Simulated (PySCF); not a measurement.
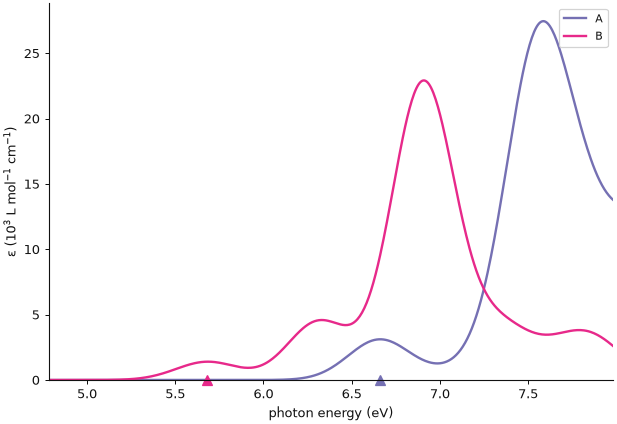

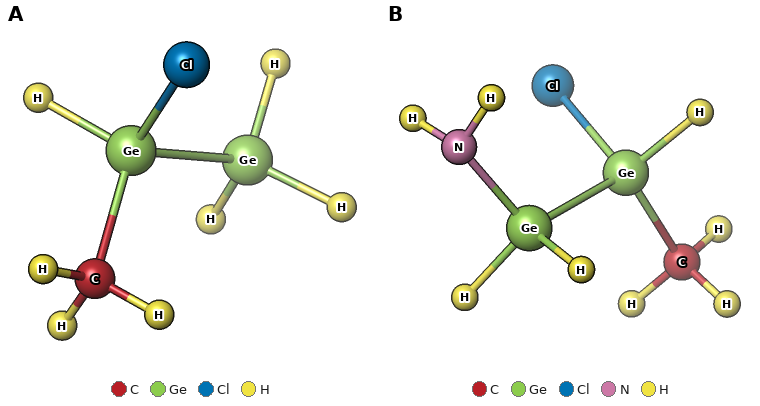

Related molecules: A is CH₇ClGe₂, SMILES [CH3][Ge@@H]([Cl])[GeH3], singlet; B is CH₈ClGe₂N, SMILES [CH3][Ge@@H]([Cl])[GeH2][NH2], singlet. Vertical TDDFT absorption, ωB97X-D/def2-SVPD in PySCF 2.14.0, at a GFN2-xTB geometry (no frequency check); Gaussians of 1/e half-width 0.25 eV, triangles mark S1, and the range ends where the computed states of one molecule run out.

How does the lowest singlet move?

Answer. A: 6.66 eV (f = 0.048, mainly HOMO → LUMO (83 %)); B: 5.68 eV (f = 0.022, mainly HOMO → LUMO (92 %)). From A to B it shifts 0.98 eV to the red.

And the brightest state of each within the range drawn?

Answer. A: S4 at 7.56 eV, f = 0.35; B: S4 at 6.92 eV, f = 0.28.

Limits of at least one run: core orbitals are frozen in the response; one conformer of a flexible molecule; the tight-binding geometry is rougher than a DFT one and adds to the error.

Time and hardware: of two timed runs behind this (TDDFT wB97X-D/def2-SVPD; inputs of 11 to 13 atoms), the shorter needed 59 s of wall time and the longer 90 s, on one thread of Arm Neoverse N1. The hosts were shared with other jobs, which can slow a run.
